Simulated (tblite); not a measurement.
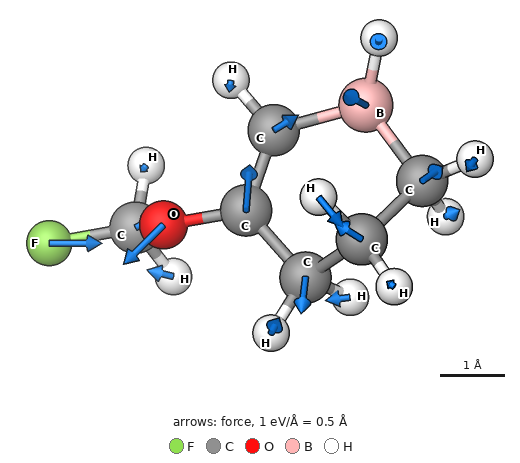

Starting geometry of C6H10BFO with the computed forces as blue arrows. Style: ball-and-stick. Shown at a tilt.

All numbers below come from GFN2-xTB geometry optimisation, gas phase in tblite 0.8.0. 

### What follows when this structure is relaxed?

It isn't relaxed: the largest force vector, on a C atom, is 2.24 eV/Å. The final displacements have little in common with the starting forces (cosine between the two patterns 0.27). Over 108 geometry steps the energy falls by 30.8 kcal/mol. The largest move after the best rigid fit is that of the F atom, 1.58 Å. By element the largest moves are F 1.58 Å, H 1.29 Å, O 0.89 Å, C 0.40 Å, B 0.19 Å. Some distances before and after: C–O 1.407 → 1.370 Å, C–H 1.126 → 1.092 Å, B–H 1.202 → 1.171 Å, B–C 1.559 → 1.529 Å. Bond angles that change, for instance: O–C–C 124.2° → 110.3°, O–C–C 116.5° → 126.4°, B–C–C 105.3° → 112.3°. Among other motions, torsion angles change about C–O by about 110°, C–O by about 70°, C–C by about 25°. Cost: 1.3 s on 1 thread of Arm Neoverse N1 (shared host).
